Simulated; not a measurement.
**5-layer 1T-TiS2 (AA) in a perpendicular field**

Wanted: the out-of-plane response of the 5-layer 1T-TiS2 (AA). A positive field points along +c.

Calculated with an electronic-structure code; plane-wave DFT, PBE-D3(BJ), built-in PAW.

## 1. Set-up

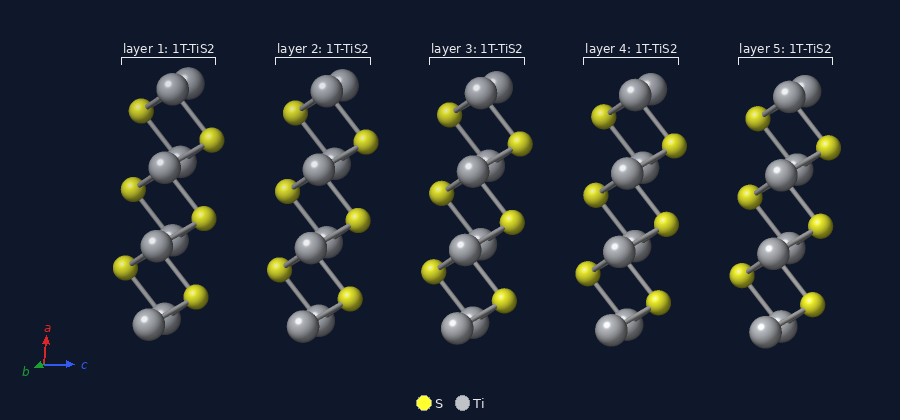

Start, viewed from the side, with the c axis across the page; sulfur yellow, titanium light grey. 3×1×1 cells are drawn. Some periodic images of atoms are drawn too.

The cell holds 15 atoms: 10 S and 5 Ti. Cell: a = 3.410 Å, b = 3.410 Å, c = 86.169 Å, α = 90.0°, β = 90.0°, γ = 120.0°. Regions: layer 1: 1T-TiS2, 3 atoms (2 S and 1 Ti); layer 2: 1T-TiS2, 3 atoms (2 S and 1 Ti); layer 3: 1T-TiS2, 3 atoms (2 S and 1 Ti); layer 4: 1T-TiS2, 3 atoms (2 S and 1 Ti); layer 5: 1T-TiS2, 3 atoms (2 S and 1 Ti). Vacuum lies along c.

## 2. Relaxation

The starting cell is a guess, so the in-plane lattice and the atoms are relaxed first, with the slab cut off from its images along the normal.

The input, input.yaml:

```yaml
crystal:
  lattice:
    - [3.41, 0.0, 0.0]
    - [-1.705, 2.9531466269, 0.0]
    - [0.0, 0.0, 86.1694144623]
  atoms:
    - { symbol: S, position: [0.6666666667, 0.3333333333, 0.3400278415] }
    - { symbol: Ti, position: [0.0, 0.0, 0.3580962183] }
    - { symbol: S, position: [0.3333333333, 0.6666666667, 0.376164595] }
    - { symbol: S, position: [0.6666666667, 0.3333333333, 0.4109797324] }
    - { symbol: Ti, position: [0.0, 0.0, 0.4290481091] }
    - { symbol: S, position: [0.3333333333, 0.6666666667, 0.4471164859] }
    - { symbol: S, position: [0.6666666667, 0.3333333333, 0.4819316232] }
    - { symbol: Ti, position: [0.0, 0.0, 0.5] }
    - { symbol: S, position: [0.3333333333, 0.6666666667, 0.5180683768] }
    - { symbol: S, position: [0.6666666667, 0.3333333333, 0.5528835141] }
    - { symbol: Ti, position: [0.0, 0.0, 0.5709518909] }
    - { symbol: S, position: [0.3333333333, 0.6666666667, 0.5890202676] }
    - { symbol: S, position: [0.6666666667, 0.3333333333, 0.623835405] }
    - { symbol: Ti, position: [0.0, 0.0, 0.6419037817] }
    - { symbol: S, position: [0.3333333333, 0.6666666667, 0.6599721585] }
  periodic: [true, true, false]
kpoints:
  mp_grid: { grid: [12, 12, 1] }
hamiltonian:
  xc: pbe
  dispersion: d3bj
scf:
  occupations: { method: fermi_dirac, width: 0.05 }
  convergence: { dr2_threshold: 1.0e-09 }
relax:
  f_tol: 0.004
  max_steps: 90
  cell: {}
output:
  write_potential: true
  write_density: true
  volumetric_format: npy
```

The run is started by

```
dft run input.yaml --threads 4 --pin off --max-ram 12288MiB --backend cpu --events-out ev --progress --plain --runs-dir out
```

Numbers of over 12 decimals in the logs are rounded to 6 here.

What it wrote:

```text
Warning: relax.cell: scf.convergence.dr2_threshold = 1e-9 eV is looser than the 1.06272869284e-10 eV advised for a relaxation that steers and ends on the stress (1e-10 eV for each atom of the cell: 15, times the square of relax.cell.stress_2d_tol = 0.05 N/m over 37.6 Å (the atoms' height at the walk's start and 5 Å past either face), 1.331e-2 GPa, over a crystal's default 0.05). What an SCF threshold leaves in a stress goes as its square root, and in the free energy as the threshold itself, and one threshold admits the most on a small cell: [figures from the program's tests cut] Set scf.convergence.dr2_threshold to 1.06272869284e-10 eV or tighter. [rest of the remark cut]
Engine: dft, x86_64-unknown-linux-gnu
Pseudopotentials: kind: paw
Pseudopotential: S, paw, valence charge 6, recommended cutoff 420 eV (normal), S.paw
Pseudopotential: Ti, paw, valence charge 12, recommended cutoff 420 eV (normal), Ti.paw
Functional definition: PBE
  parameter kappa = 0.804
  parameter beta = 0.066725
  exchange = pbe_x(kappa = kappa, mu = beta*pi^2/3)
  correlation = pbe_c(beta = beta)
Crystal: 15 atoms, lattice volume = 867.746 Å³
Basis set: ecut = 420 eV, 16979 PW (Γ), exchange–correlation on 48×48×1152 points (8 copies of the dense FFT grid, shifted against one another)
Bands: 75, of which v1, the nominal top of the filled ones, is band 60 counted from 1 (59 counted from 0)
Symmetry: 12 space group operations
Space group: P-3m1 (ITA 164), of the structure as read, at distance tolerance 9.5e-5 Å
k-points: 19 of 144
Non-local potential: S, projectors of the file, l = 0: 2, l = 1: 2, l = 2: 2
Non-local potential: Ti, projectors of the file, l = 0: 3, l = 1: 2, l = 2: 3, l = 3: 1
PAW form: soft (Blöchl's): semilocal exchange-correlation on the pseudo side does not see the compensation charge
PAW one-centre angular grid: S, 110 points (default); XC on 64 Gauss nodes
PAW one-centre angular grid: Ti, 590 points (default); XC on 64 Gauss nodes
Initial density: superposition of atomic densities (neutral atoms: chi_scale 0, normalization atom), corrected by the library's trained network
Initial wavefunctions: pseudopotential atomic-orbital guess
Functional: x = pbe(κ = 0.804, μ = 0.219515), c = pbe(β = 0.066725)
SCF iter   1: F=—  HF=-21542.488109 eV  |F-HF|=—  |Δ(HF+E_count)|=         —  Δρ=1.15e-3  dr2=8.62e-2  ethr=1.77e-3  ⟨swp⟩=8.7  Hψ=7379  notcnv=0
preconditioner: auto → LDOS  [metal: Δε(μ)=0.028 eV  Ē_g=6.227 eV  σ=0.050 eV  W_gap=0.14  n_scr=52 (ndim 8)  ℏωp=11.3 eV  f_vac=0.639  D(μ)=2.99/eV (n_scr^D=20)  β→1.0]
SCF iter   2: F=—  HF=-21542.482833 eV  |F-HF|=—  |Δ(HF+E_count)|=   5.28e-3  Δρ=1.68e-3  dr2=9.97e-2  ethr=7.18e-5  ⟨swp⟩=3.8  Hψ=3893  notcnv=0  defer=38
SCF iter   3: F=—  HF=-21542.476532 eV  |F-HF|=—  |Δ(HF+E_count)|=   6.30e-3  Δρ=7.61e-4  dr2=1.59e-2  ethr=7.18e-5  ⟨swp⟩=2.7  Hψ=2213  notcnv=0  defer=36
SCF iter   4: F=—  HF=-21542.475171 eV  |F-HF|=—  |Δ(HF+E_count)|=   1.36e-3  Δρ=1.22e-4  dr2=1.03e-3  ethr=1.33e-5  ⟨swp⟩=2.8  Hψ=2165  notcnv=0  defer=36
SCF iter   5: F=—  HF=-21542.475108 eV  |F-HF|=—  |Δ(HF+E_count)|=   6.37e-5  Δρ=5.98e-5  dr2=4.84e-5  ethr=8.55e-7  ⟨swp⟩=2.4  Hψ=2126  notcnv=0  defer=36
SCF iter   6: F=—  HF=-21542.474913 eV  |F-HF|=—  |Δ(HF+E_count)|=   1.94e-4  Δρ=1.94e-5  dr2=7.63e-6  ethr=4.03e-8  ⟨swp⟩=3.0  Hψ=2588  notcnv=0  defer=36
SCF iter   7: F=—  HF=-21542.474934 eV  |F-HF|=—  |Δ(HF+E_count)|=   2.07e-5  Δρ=6.91e-6  dr2=5.66e-7  ethr=6.36e-9  ⟨swp⟩=2.6  Hψ=2553  notcnv=0  defer=36
SCF iter   8: F=—  HF=-21542.474935 eV  |F-HF|=—  |Δ(HF+E_count)|=   5.58e-7  Δρ=2.75e-6  dr2=1.30e-7  ethr=4.71e-10  ⟨swp⟩=3.2  Hψ=2905  notcnv=0  defer=36
SCF iter   9: F=—  HF=-21542.474935 eV  |F-HF|=—  |Δ(HF+E_count)|=   7.42e-8  Δρ=8.64e-7  dr2=1.02e-8  ethr=1.08e-10  ⟨swp⟩=2.5  Hψ=2179  notcnv=0  defer=36
SCF iter  10: F=-21542.474935 eV  HF=-21542.474935 eV  |F-HF|=1.18e-8  |Δ(HF+E_count)|=   3.68e-8  Δρ=1.93e-7  dr2=3.24e-10  ethr=1.00e-12  ⟨swp⟩=8.8  Hψ=11737  notcnv=0
SCF 1 converged in 10 iterations: F = -21542.474935 eV  dr2 = 3.24e-10
  greatest PAW one-centre occupation: 0.999 electrons in one spin orbital (limit 2), on the Ti atom at site 13 (counted from 0), in its partial waves of l = 0
relax step   1: F+E_penalty+E_count = -21542.47493472 eV  Δ(F+E_penalty+E_count) = +0.000e0 eV  max|allowed force component| = 1.556e0 eV/Å  Δτ_max = 0.0000 Å  P = -22.398 N/m  Ω = 867.746 Å³  fix = [c, alpha, beta]  reactions: c -0.000 N/m  (10 SCF iters, accepted)
Crystal: 15 atoms, lattice volume = 859.808 Å³
Basis set: ecut = 420 eV, 16859 PW (Γ), exchange–correlation on 48×48×1152 points (8 copies of the dense FFT grid, shifted against one another)
Initial density: handed on by an earlier stage of this run
Initial wavefunctions: those handed on with the density
iter 1 solved again at ethr=1.08e-3 eV; its pass at ethr=3.10e-3 eV (dr2=1.29e0 eV) is discarded
SCF iter   1: F=—  HF=-21543.746015 eV  |F-HF|=—  |Δ(HF+E_count)|=         —  Δρ=7.58e-3  dr2=1.44e0  ethr=1.08e-3  ⟨swp⟩=2.0  Hψ=8564  notcnv=0
preconditioner: auto → LDOS  [metal: Δε(μ)=0.043 eV  Ē_g=6.438 eV  σ=0.050 eV  W_gap=0.21  n_scr=52 (ndim 8)  ℏωp=11.3 eV  f_vac=0.645  D(μ)=2.00/eV (n_scr^D=16)  β→1.0]
SCF iter   2: F=—  HF=-21544.599214 eV  |F-HF|=—  |Δ(HF+E_count)|=   8.53e-1  Δρ=1.70e-2  dr2=7.30e0  ethr=1.08e-3  ⟨swp⟩=4.6  Hψ=3643  notcnv=0  recentre
SCF iter   3: F=—  HF=-21543.538363 eV  |F-HF|=—  |Δ(HF+E_count)|=    1.06e0  Δρ=2.52e-3  dr2=1.36e-1  ethr=1.08e-3  ⟨swp⟩=3.8  Hψ=3174  notcnv=0  defer=58
SCF iter   4: F=—  HF=-21543.530504 eV  |F-HF|=—  |Δ(HF+E_count)|=   7.86e-3  Δρ=5.18e-4  dr2=3.70e-3  ethr=1.13e-4  ⟨swp⟩=2.5  Hψ=2715  notcnv=0  defer=58
SCF iter   5: F=—  HF=-21543.530137 eV  |F-HF|=—  |Δ(HF+E_count)|=   3.67e-4  Δρ=2.82e-4  dr2=1.21e-3  ethr=3.08e-6  ⟨swp⟩=3.1  Hψ=2817  notcnv=0  defer=58
SCF iter   6: F=—  HF=-21543.530031 eV  |F-HF|=—  |Δ(HF+E_count)|=   1.06e-4  Δρ=1.10e-4  dr2=1.68e-4  ethr=1.01e-6  ⟨swp⟩=2.9  Hψ=2406  notcnv=0  defer=58
SCF iter   7: F=—  HF=-21543.530030 eV  |F-HF|=—  |Δ(HF+E_count)|=   1.30e-6  Δρ=5.32e-5  dr2=6.86e-5  ethr=1.40e-7  ⟨swp⟩=3.0  Hψ=2682  notcnv=0  defer=58
SCF iter   8: F=—  HF=-21543.529794 eV  |F-HF|=—  |Δ(HF+E_count)|=   2.36e-4  Δρ=1.33e-5  dr2=3.09e-6  ethr=5.72e-8  ⟨swp⟩=2.5  Hψ=2162  notcnv=0  defer=58
SCF iter   9: F=—  HF=-21543.529814 eV  |F-HF|=—  |Δ(HF+E_count)|=   2.02e-5  Δρ=5.12e-6  dr2=1.87e-7  ethr=2.57e-9  ⟨swp⟩=2.9  Hψ=2836  notcnv=0  defer=58
[...]
relax step   9: F+E_penalty+E_count = -21543.86543882 eV  Δ(F+E_penalty+E_count) = -2.190e-3 eV  max|allowed force component| = 3.742e-2 eV/Å  Δτ_max = 0.0621 Å  P = -0.124 N/m  Ω = 843.416 Å³  energy of the carried Pulay correction = +4.003e-4 eV  fix = [c, alpha, beta]  reactions: c -0.000 N/m  (11 SCF iters, accepted)
relax step  10: F+E_penalty+E_count = -21543.86641417 eV  Δ(F+E_penalty+E_count) = -9.753e-4 eV  max|allowed force component| = 2.897e-3 eV/Å  Δτ_max = 0.0154 Å  P = -0.001 N/m  Ω = 842.777 Å³  energy of the carried Pulay correction = +4.110e-4 eV  fix = [c, alpha, beta]  reactions: c -0.000 N/m  (11 SCF iters, accepted)
relax step  11: F+E_penalty+E_count = -21543.86645989 eV  Δ(F+E_penalty+E_count) = -4.572e-5 eV  max|allowed force component| = 3.141e-3 eV/Å  Δτ_max = 0.0120 Å  P = +0.000 N/m  Ω = 842.676 Å³  energy of the carried Pulay correction = +4.127e-4 eV  fix = [c, alpha, beta]  reactions: c +0.000 N/m  (10 SCF iters, accepted)
Initial wavefunctions: pseudopotential atomic-orbital guess (no wavefunctions were taken with the density)
iter 1 solved again at ethr=8.29e-7 eV; its pass at ethr=3.10e-3 eV (dr2=9.95e-4 eV) is discarded
SCF iter   1: F=—  HF=-21543.866100 eV  |F-HF|=—  |Δ(HF+E_count)|=         —  Δρ=1.20e-5  dr2=1.79e-7  ethr=8.29e-7  ⟨swp⟩=5.0  Hψ=13499  notcnv=0
eigensolver tolerance schedule: the retry pair's looser diagonalisation over-reported the residual by 5543.24 of it (diagonalisation noise at an unbounded share of the residual, at the tolerance the schedule requests for it); recorded, not acted on — ethr = c·dr2/N_el stays at c = 1.0e-1
preconditioner: auto → LDOS  [metal: Δε(μ)=0.033 eV  Ē_g=6.664 eV  σ=0.050 eV  W_gap=0.16  n_scr=54 (ndim 8)  ℏωp=11.4 eV  f_vac=0.668  D(μ)=2.08/eV (n_scr^D=18)  β→1.0]
SCF iter   2: F=—  HF=-21543.865970 eV  |F-HF|=—  |Δ(HF+E_count)|=   1.30e-4  Δρ=5.26e-6  dr2=2.31e-7  ethr=1.50e-10  ⟨swp⟩=5.2  Hψ=5362  notcnv=0
SCF iter   3: F=—  HF=-21543.865970 eV  |F-HF|=—  |Δ(HF+E_count)|=   2.50e-8  Δρ=4.22e-6  dr2=2.50e-7  ethr=1.50e-10  ⟨swp⟩=2.2  Hψ=2598  notcnv=0
SCF iter   4: F=—  HF=-21543.865970 eV  |F-HF|=—  |Δ(HF+E_count)|=   1.50e-8  Δρ=1.44e-6  dr2=2.23e-8  ethr=1.50e-10  ⟨swp⟩=3.1  Hψ=2343  notcnv=0
SCF iter   5: F=—  HF=-21543.865970 eV  |F-HF|=—  |Δ(HF+E_count)|=   1.12e-9  Δρ=4.19e-7  dr2=2.09e-9  ethr=1.86e-11  ⟨swp⟩=3.4  Hψ=3114  notcnv=0
SCF iter   6: F=-21543.865970 eV  HF=-21543.865970 eV  |F-HF|=5.82e-10  |Δ(HF+E_count)|=  3.64e-11  Δρ=1.16e-7  dr2=2.33e-10  ethr=1.00e-12  ⟨swp⟩=13.3  Hψ=10937  notcnv=0
SCF 12 converged in 6 iterations: F = -21543.865970 eV  dr2 = 2.33e-10
relax step  12: F+E_penalty+E_count = -21543.86597006 eV  Δ(F+E_penalty+E_count) = +4.898e-4 eV  max|allowed force component| = 3.138e-3 eV/Å  Δτ_max = 0.0000 Å  P = +0.009 N/m  Ω = 842.676 Å³  fix = [c, alpha, beta]  reactions: c +0.000 N/m  stress off target by 8.79e-3 N/m on what of the cell is left free  SCF on the basis re-selected at this cell (its energy is not comparable with the rows above)  (6 SCF iters)
basis re-selected at this cell: Δ(F+E_penalty+E_count) = +4.898e-4 eV, ΔP = +0.009 N/m vs the last step (what re-selecting the basis moved, of the pressure what is left beyond the Pulay correction that the steps carried, after the strain that the cell walked since its last selection, with what the two solves' SCF thresholds leave and, on support functions, any second-order correction that the steps lacked; it is no m [...]
WARN: The output density's exchange-correlation potential varies sharply where the density is thin. Do not read a vacuum level from v_tot or v_xc, or from such a field of the output density. On a cell that repeats whose density bears no net charge and no dipole along the vacuum's axis use v_es (v_loc + v_h of the components); under efield.dipole_correction with no amplitude use v_es + v_field, which holds any externa [...]
SCF converged after 6 iterations
Free energy (F): -21543.865970 eV
Harris-Foulkes:  -21543.865970 eV  (|F-HF|=5.82e-10)
Internal energy: -21543.848084 eV  (E = F + TS)
E sigma→0 (E₀):  -21543.857027 eV
Entropy (-TS):   -0.017886 eV (-1.192 meV/atom)
Fermi energy:    -5.829585 eV
--- Per-component energies (eV) ---
  E_band       = -2708.141827
  E_kinetic    = 2434.266686
  E_local      = -1658373.588897  (includes V_loc(G=0)·N_el)
  E_nonlocal   = 314.393364
  E_hartree    = 827651.772315
  E_xc         = -1465.082640
  E_vxc        = -1492.934245  (∫ρ·V_xc dr)
  E_paw        = -11234.863640  (= ΣΔE_a)
  E_vpaw       = -893.824161  (= ΣTr[D̂ρ^β])
  E_aug_tail   = 0.000683  (compensation charges beyond the density's cutoff)
  E_ewald      = 819134.958282
  E_disp       = -5.704236  (pairwise vdW)
  E_smearing   = -0.017886  (= −TS)
  E_closure    = -0.000000  (closes the sum)
  Σ components = -21543.865970   (vs F -21543.865970, Δ=0.00e0)
--- Forces (eV/Å), atoms counted from 1 ---
  atom   1  S      0.00000000     0.00000000    -0.00065860
  atom   2  Ti     0.00000000    -0.00000000     0.00032059
  atom   3  S      0.00000000    -0.00000000     0.00020741
  atom   4  S      0.00000000     0.00000000    -0.00155434
  atom   5  Ti    -0.00000000    -0.00000000     0.00313819
  atom   6  S     -0.00000000    -0.00000000    -0.00090059
  atom   7  S      0.00000000     0.00000000     0.00010868
  atom   8  Ti    -0.00000000     0.00000000     0.00000000
  atom   9  S      0.00000000    -0.00000000    -0.00010868
  atom  10  S     -0.00000000     0.00000000     0.00090059
  atom  11  Ti     0.00000000     0.00000000    -0.00313819
  atom  12  S      0.00000000    -0.00000000     0.00155434
  atom  13  S      0.00000000     0.00000000    -0.00020741
  atom  14  Ti     0.00000000     0.00000000    -0.00032059
  atom  15  S      0.00000000    -0.00000000     0.00065860
  max |Σ_I F_I| component: 1.84e-17 eV/Å
--- 2D stress c σ (N/m, compression-positive) ---
        0.008789       0.000000       0.000000
        0.000000       0.008789       0.000000
        0.000000       0.000000       0.000000
  P = ½ c Tr σ = 0.0088 N/m
--- Band table (eV; the first three rows and the last of 19) ---
  k-point 0: bands = [... 56 lower, -5.6642, -5.6642, -5.6370, -5.6370, -5.2776, -5.2776, -5.2725, -5.2725, ... 11 higher]
  k-point 1: bands = [... 56 lower, -6.1304, -6.0744, -6.0442, -5.9133, -5.1163, -5.1118, -5.1037, -5.0986, ... 11 higher]
  k-point 2: bands = [... 56 lower, -6.5623, -6.5264, -6.3626, -6.0708, -5.2413, -5.2018, -5.1670, -5.1500, ... 11 higher]
  k-point 18: bands = [... 56 lower, -8.1415, -8.1415, -8.0604, -8.0604, -4.5106, -4.5062, -4.4996, -4.4957, ... 11 higher]
  the weakly bound empty levels are not read free of the cell's end (no_gap_told)
--- Relaxed structure (11 steps of the walk, 11 accepted, 1 SCFs on fresh bases) ---
  F+E_penalty+E_count = -21543.86597006 eV   max|allowed force component| = 3.138e-3 eV/Å   (the final SCF, on the basis selected at the relaxed cell)
  cell:  # Å, volume = 842.6755 Å³
    - [3.360379, 0, 0]
    - [-1.680190, 2.910174, 0]
    - [0, 0, 86.1694144623]
  atoms:
    - { symbol: S, position: [0.666667, 0.333333, 0.354507] }
    - { symbol: Ti, position: [3.6769633428451854e-17, 0, 0.371203] }
    - { symbol: S, position: [0.333333, 0.666667, 0.387758] }
    - { symbol: S, position: [0.666667, 0.333333, 0.419092] }
    - { symbol: Ti, position: [1.8604764329851018e-17, 0, 0.435680] }
    - { symbol: S, position: [0.333333, 0.666667, 0.452261] }
    - { symbol: S, position: [0.666667, 0.333333, 0.483417] }
    - { symbol: Ti, position: [0, 0, 0.500000] }
    - { symbol: S, position: [0.333333, 0.666667, 0.516583] }
    - { symbol: S, position: [0.666667, 0.333333, 0.547739] }
    - { symbol: Ti, position: [-1.8604764329851027e-17, 0, 0.564320] }
    - { symbol: S, position: [0.333333, 0.666667, 0.580908] }
    - { symbol: S, position: [0.666667, 0.333333, 0.612242] }
    - { symbol: Ti, position: [-3.676963342845186e-17, 0, 0.628797] }
    - { symbol: S, position: [0.333333, 0.666667, 0.645493] }
```

It took 3 min on 4 threads of AMD EPYC 9R14 (Zen 4), shared host; peak memory 2.4 GiB.

Step by step:

```csv
step,energy less that of the first step (eV),largest force component (eV/Å),volume (Å³)
1,0.0000,1.5562,867.75
2,-1.0549,0.5062,859.81
3,-1.2149,0.0633,843.96
4,-1.2629,0.0571,837.86
5,-1.3120,0.0331,838.82
6,-1.3563,0.0368,839.78
7,-1.3817,0.0257,841.44
8,-1.3883,0.0527,841.76
9,-1.3905,0.0374,843.42
10,-1.3915,0.0029,842.78
11,-1.3915,0.0031,842.68
12*,-1.3910,0.0031,842.68
```

Relaxation steps marked * repeat the geometry before them on a plane-wave basis chosen anew for their cell, so energy and pressure can jump there.

Forces are held to the 12 operations that the run works with; a distortion that breaks them can't arise in this run.

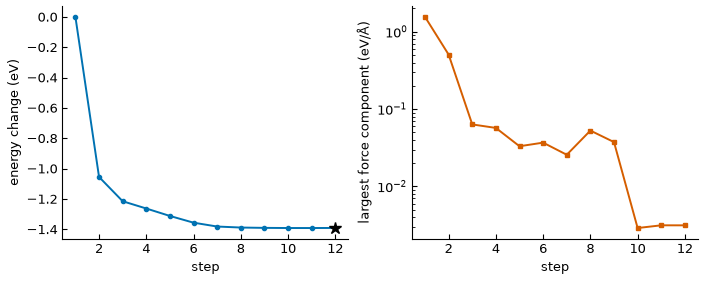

Energy and largest force along the relaxation. Stars mark steps on a basis chosen anew.

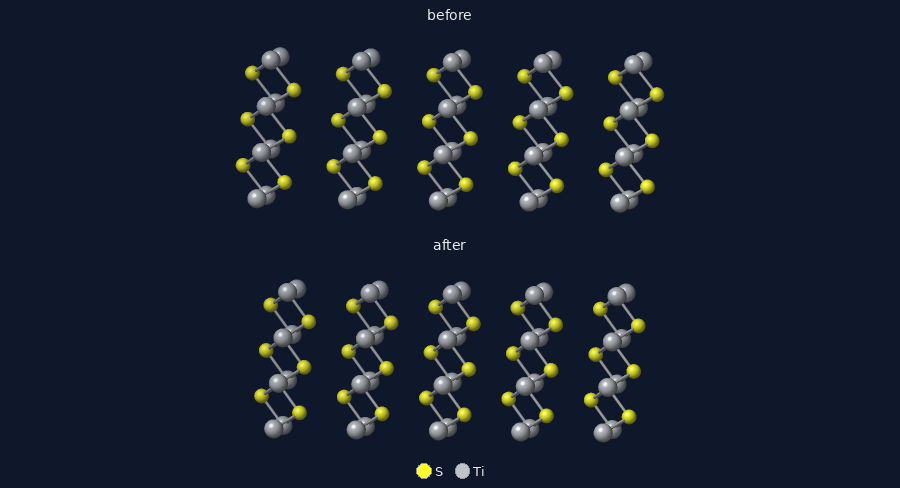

Before and after, at one scale.

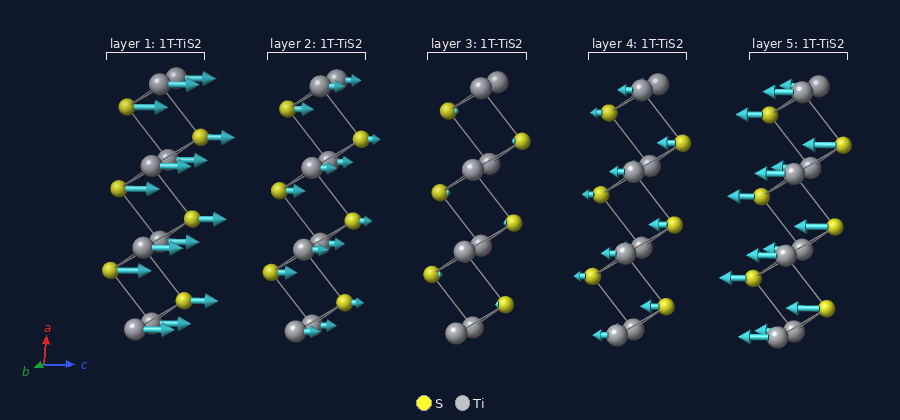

Displacements in the relaxation, scaled, measured against the changing cell; the longest in the cell stands for 1.25 Å. 3×1×1 cells are drawn. Some periodic images of atoms are drawn too.

| cell as run | before | after | change |
| --- | --- | --- | --- |
| a (Å) | 3.410 | 3.360 | -1.5 % |
| b (Å) | 3.410 | 3.360 | -1.5 % |

The atoms that moved most (Å, along periodic axes as changes of fractional coordinates times the final cell, across vacuum about the mean position):

```csv
atom,dx,dy,dz,length
S15,0.000,0.000,-1.248,1.248
S1,0.000,0.000,1.248,1.248
Ti14,0.000,0.000,-1.129,1.129
Ti2,0.000,0.000,1.129,1.129
S13,0.000,0.000,-0.999,0.999
S3,0.000,0.000,0.999,0.999
S12,0.000,0.000,-0.699,0.699
S4,0.000,0.000,0.699,0.699
```

The relaxed structure:

```cif
data_structure
_symmetry_space_group_name_H-M 'P 1'
_symmetry_Int_Tables_number 1
_cell_length_a 3.3604
_cell_length_b 3.3604
_cell_length_c 86.1694
_cell_angle_alpha 90.000
_cell_angle_beta 90.000
_cell_angle_gamma 120.000
_cell_volume 842.68
loop_
_atom_site_label
_atom_site_type_symbol
_atom_site_fract_x
_atom_site_fract_y
_atom_site_fract_z
_atom_site_occupancy
S1 S 0.66667 0.33333 0.35451 1
Ti2 Ti 0.00000 0.00000 0.37120 1
S3 S 0.33333 0.66667 0.38776 1
S4 S 0.66667 0.33333 0.41909 1
Ti5 Ti 0.00000 0.00000 0.43568 1
S6 S 0.33333 0.66667 0.45226 1
S7 S 0.66667 0.33333 0.48342 1
Ti8 Ti 0.00000 0.00000 0.50000 1
S9 S 0.33333 0.66667 0.51658 1
S10 S 0.66667 0.33333 0.54774 1
Ti11 Ti 0.00000 0.00000 0.56432 1
S12 S 0.33333 0.66667 0.58091 1
S13 S 0.66667 0.33333 0.61224 1
Ti14 Ti 0.00000 0.00000 0.62880 1
S15 S 0.33333 0.66667 0.64549 1
```

This step gave:

```
energy at zero smearing : -21543.8570 eV
```

The lattice constant a goes from 3.410 to 3.360 Å.

[end of part 1 of 3]

[Logs are printed without paths, hosts, clocks, repeated set-up lines and the standing remarks that a program may print on its own settings, such as how far it seeks lower states.]

[Hosts, paths, dates, database ids (printed as entryN), source tags and the programs' standing remarks are cut or masked in the printed files.]

[Maps of the electrostatic potential energy from the program leave out the sawtooth potential of an applied field or a dipole correction, so their vacuum need not be flat; planar profiles and work functions include it.]
